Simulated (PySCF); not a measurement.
## Electronic structure of SnO in real space

```xyz
2

Sn    0.0000    0.0000   -0.2147
O     0.0000    0.0000    1.6093
```

Core potentials replace the inner electrons of Sn.

Method: PBE0/def2-TZVPPD, non-relativistic Hamiltonian with scalar-relativistic core potentials where named, at a bond length of 1.824 Å (PySCF).

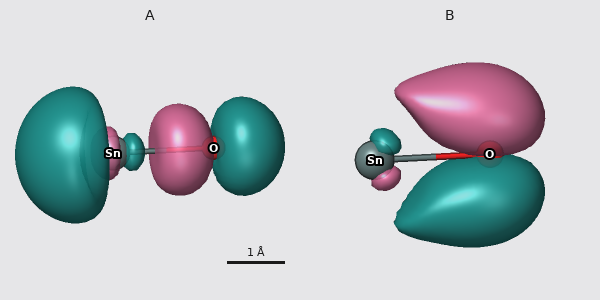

Figure 1. Two frontier orbitals, each drawn at the value that holds 80 % of its norm (teal and pink are the two phases), in no order; of a degenerate pair one member is drawn.

Q: Name the orbitals and rank them from lowest to highest energy.

A: Orbital B: π, occupied, −7.91 eV; mainly on O (80 %).
Orbital A: σ, occupied, −7.71 eV; shared between the atoms (Sn 45 %, O 55 %).

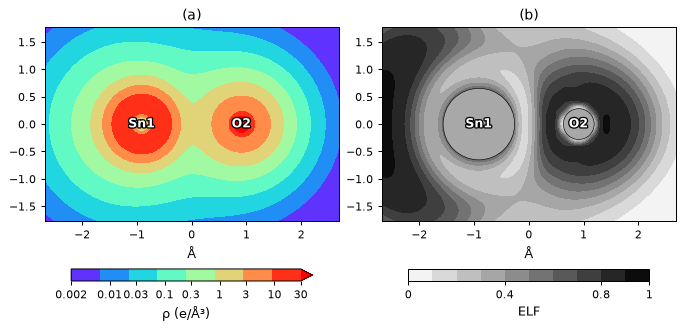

Figure 2. (a) electron density; (b) ELF on a plane that holds the molecular axis. Grey discs cover the atomic cores in the ELF map.

Q: Describe what can be read from this map.

A: Atoms in the plane: Sn and O.
Sn–O (1.82 Å): ρ at the midpoint is about 1.2 e/Å³; the ELF peaks at about 0.80 in the valence shell of O, 0.6 Å from its nucleus, and drops to about 0.15 between the two atoms.
The ELF also peaks beside O2, away from the bonds: lone-pair regions.

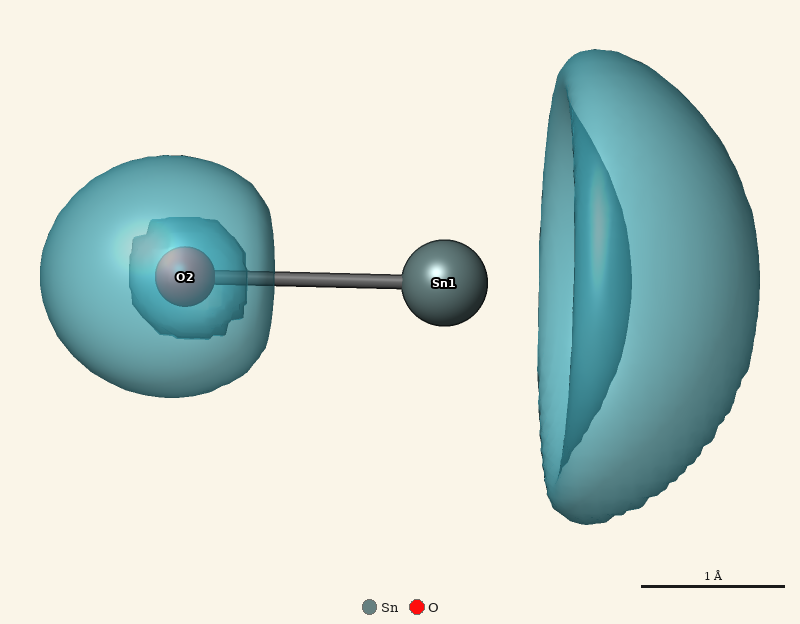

Figure 3. Isosurface of the electron localisation function at 0.75 (cyan), seen from one side. Only the valence region is drawn (cores and ρ < 0.01 e/Å³ removed).

Q: Where are the electrons localised?

A: At this value the surface marks out one lobe on Sn, pointing away from the bonds (lone pairs) and one region wrapped around O (its valence shell).

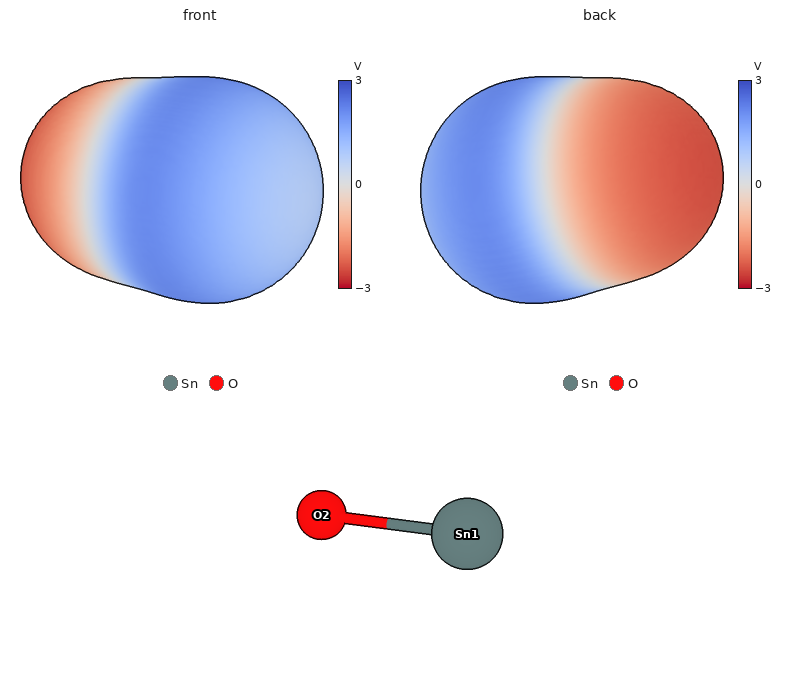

Figure 4. The electrostatic potential painted on the density surface at 0.002 e/bohr³, seen from the front and from behind; the colour scale runs from red (negative) to blue (positive). The bare structure is drawn below in the same view.

Q: Which sites attract a positive test charge, and which a negative one?

A: A positive charge is drawn to the negative regions and a negative charge to the positive ones. The most negative region (about −2.4 V) lies over O2, the most positive (about +2.1 V) over Sn1. O2 is a likely acceptor of a hydrogen bond.
